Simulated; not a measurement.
## Pd: single-point calculation

System: Pd (1 atom in the cell).
Method: DFT, PBE, dispersion d3bj, plane waves, norm-conserving potentials, no spin polarisation.

The structure was made by a generator, so it may or may not be a known phase.

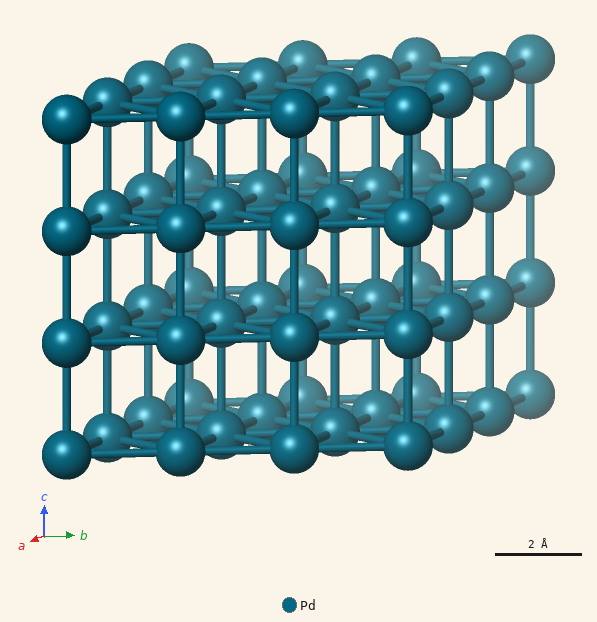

*The input geometry (ball-and-stick view of the cell of the calculation, repeated 3 × 3 × 3, seen slightly off an axis).*

Near neighbours in the crystal (not all of them lie inside the picture): Pd has 8 Pd at 2.64 to 2.69 Å.

**Input file**
```yaml
crystal:
  lattice:
    - [2.6932996866, 0.0, 0.0]
    - [-1.3466498433, 2.3324659486, 0.0]
    - [0.0, 0.0, 2.6441677998]
  atoms:
    - { symbol: Pd, position: [0.0, 0.0, 0.0] }
basis:
  ecutwfc: 420
kpoints:
  mp_grid: { grid: [24, 24, 20] }
hamiltonian:
  xc: pbe
  dispersion: d3bj
  pseudopotentials: { kind: nc, accuracy: standard }
scf:
  occupations: { method: gaussian, width: 0.1 }
  algorithm: direct_min
output:
  forces: true
  eigenvalues: true
  stress: true
```

Machine: 1 thread of Arm Neoverse V2, 24 GiB of memory available, shared host.

Launch command:
```bash
dft run input.yaml --threads 1 --pin off --max-ram 2560MiB --backend cpu --events-out ev --progress --plain --runs-dir out
```

**What the program printed**
```
Warning: basis.ecutwfc = 420 eV is below the records' recommended 1115.666836 eV, and the density's cutoff is lower with it unless basis.ecutrho_ratio is high enough to keep the records' density cutoff: compare with a run at a higher cutoff
Engine: dft, aarch64-unknown-linux-gnu
Pseudopotentials: kind: nc
Pseudopotential: Pd, nc, valence charge 18, recommended cutoff 1115.666836 eV (normal), Pd.nc.paw (PseudoDojo's, or run here from an input of PseudoDojo's; its table is named by hamiltonian.pseudopotentials.accuracy)
Functional definition: PBE
  parameter kappa = 0.804
  parameter beta = 0.06672455060314922
  exchange = pbe_x(kappa = kappa, mu = beta*pi^2/3)
  correlation = pbe_c(beta = beta)
Crystal: 1 atoms, lattice volume = 16.611 Å³
Basis set: ecut = 420 eV, 327 PW (Γ), exchange–correlation on 40×40×36 points (8 copies of the dense FFT grid, shifted against one another)
Bands: 13, of which v1, the nominal top of the filled ones, is band 9 counted from 1 (8 counted from 0)
Symmetry: 24 space group operations
Space group: P6/mmm (ITA 191), of the structure as read, at distance tolerance 2.6e-5 Å
k-points: 671 of 11520
Non-local potential: Pd, projectors of the file, l = 0: 2, l = 1: 2, l = 2: 2
Initial density: superposition of atomic densities (chi_scale 0.1, normalization cell)
Initial wavefunctions: pseudopotential atomic-orbital guess
Functional: x = pbe(κ = 0.804, μ = 0.2195149727645171), c = pbe(β = 0.06672455060314922)
iter 1 solved again at ethr=7.68e-2 eV; its pass at ethr=1.00e-1 eV (dr2=1.38e1 eV) is discarded
SCF iter   1: F=—  HF=-3671.487678 eV  |F-HF|=—  |Δ(HF+E_count)|=         —  Δρ=3.36e-1  dr2=1.38e1  ethr=7.68e-2  ⟨swp⟩=2.0  Hψ=47999  notcnv=0
preconditioner: auto → none  [metal: Δε(μ)=0.004 eV  Ē_g=12.596 eV  σ=0.100 eV  W_gap=0.02  n_scr=8 (ndim 8)  ℏωp=28.8 eV  f_vac=0.001  D(μ)=1.04/eV (n_scr^D=8)]
SCF iter   2: F=—  HF=-3669.049193 eV  |F-HF|=—  |Δ(HF+E_count)|=    2.44e0  Δρ=1.91e-1  dr2=4.48e0  ethr=7.68e-2  ⟨swp⟩=3.1  Hψ=25116  notcnv=0  defer=20
iter 3 solved again at ethr=6.89e-4 eV; its pass at ethr=2.49e-2 eV (dr2=1.24e-1 eV) is discarded
SCF iter   3: F=—  HF=-3667.672059 eV  |F-HF|=—  |Δ(HF+E_count)|=    1.38e0  Δρ=2.85e-2  dr2=1.24e-1  ethr=6.89e-4  ⟨swp⟩=2.6  Hψ=36289  notcnv=0  defer=128
SCF iter   4: F=—  HF=-3667.635868 eV  |F-HF|=—  |Δ(HF+E_count)|=   3.62e-2  Δρ=4.06e-3  dr2=2.41e-3  ethr=6.89e-4  ⟨swp⟩=2.1  Hψ=16869  notcnv=0  defer=24
SCF iter   5: F=—  HF=-3667.635180 eV  |F-HF|=—  |Δ(HF+E_count)|=   6.87e-4  Δρ=1.39e-4  dr2=2.30e-6  ethr=1.34e-5  ⟨swp⟩=2.0  Hψ=14945  notcnv=0  defer=16
SCF iter   6: F=-3667.635182 eV  HF=-3667.635182 eV  |F-HF|=2.31e-10  |Δ(HF+E_count)|=   1.33e-6  Δρ=1.74e-5  dr2=1.90e-8  ethr=1.28e-8  ⟨swp⟩=3.6  Hψ=18890  notcnv=0  defer=10
the search or the solves at the SCF's close seem to have found levels that the self-consistency loop had missed (the run counts 8). By its estimate they hold under 1e-12 electrons; where the run keeps them, the occupations were computed again with them
SCF 1 converged in 6 iterations: F = -3667.635182 eV  dr2 = 1.90e-8
  Residual-converged pass: ⟨swp⟩=4.0  Hψ=25753  notcnv=0  max |occ|·‖R‖ = 6.6e-6 eV (tolerance 6.7e-6 eV)  dr2=1.92e-8  max |Δocc| = 3.6e-9
SCF converged after 6 iterations
Stability not checked: this state was not tested for a lower state beside it, because a direct minimisation reached the state, and no test of it is asked (direct_minimisation; see scf.lower_state_search)
Free energy (F): -3667.635182 eV
Harris-Foulkes:  -3667.635182 eV  (|F-HF|=2.31e-10)
Internal energy: -3667.630059 eV  (E = F + TS)
E sigma→0 (E₀):  -3667.632621 eV
Entropy (-TS):   -0.005122 eV (-5.122 meV/atom)
Fermi energy:    17.472527 eV
--- Per-component energies (eV) ---
  E_band       = -201.049783
  E_kinetic    = 1188.885140
  E_local      = -2483.084710  (includes V_loc(G=0)·N_el)
  E_nonlocal   = 57.565655
  E_hartree    = 752.614500
  E_xc         = -570.287919
  E_vxc        = -469.646553  (∫ρ·V_xc dr)
  E_ewald      = -2612.728989
  E_disp       = -0.593735  (pairwise vdW)
  E_smearing   = -0.005122  (= −TS)
  E_closure    = 0.000000  (closes the sum)
  Σ components = -3667.635182   (vs F -3667.635182, Δ=0.00e0)
--- Forces (eV/Å), atoms counted from 1 ---
  atom   1  Pd    -0.00000000    -0.00000000     0.00000000
  max |Σ_I F_I| component: 6.31e-30 eV/Å
--- Stress (GPa, compression-positive) ---
       -4.036036      -0.000000       0.000000
        0.000000      -4.036036      -0.000000
        0.000000      -0.000000       0.444991
  P = ⅓ Tr σ = -2.5424 GPa (-25.424 kbar)
--- Band table (eV; the first three rows and the last of 671) ---
  k-point 0: bands = ["-68.3581", "-35.3816", "-35.3816", "-35.2246", "10.9325", "12.6271", "14.5116", "14.5116", "17.5232", "17.5232", "32.4655", "34.8654", "39.4828"]
  k-point 1: bands = ["-68.3554", "-35.3750", "-35.3750", "-35.2442", "10.9695", "12.5338", "14.6096", "14.6096", "17.4915", "17.4915", "32.0219", "34.9104", "39.6283"]
  k-point 2: bands = ["-68.3557", "-35.3737", "-35.3737", "-35.2662", "11.1180", "12.6919", "14.6285", "14.6285", "17.3814", "17.3814", "30.9389", "35.0443", "40.0492"]
  k-point 670: bands = ["-68.1723", "-35.5863", "-35.5863", "-35.4664", "13.6182", "13.6182", "15.0993", "15.0993", "18.2445", "26.0719", "28.7426", "28.7426", "31.7484"]
```

**Results in brief**

| quantity | value |
| --- | --- |
| outcome | converged |
| space group (tolerance 0.01 Å) | P6/mmm (191) |
| electrons treated | 18 |
| free energy | −3667.6352 eV |
| Fermi energy | 17.473 eV |
| gap on the k-point mesh | none (metallic) |
| pressure | −2.54 GPa |
| largest force (length of the vector) | under 0.001 eV/Å |
| wall time | 20 s |
| peak memory | 0.58 GiB |

**Notes**

Settings chosen away from the usual ones: scf.algorithm set to direct_min; hamiltonian.dispersion set to d3bj; hamiltonian.pseudopotentials set to {"kind": "nc", "accuracy": "standard"}. These settings are looser than, or depart from, a standard set-up, so the numbers are not reference values for this system. The program warns: the cutoff is below the recommended one.
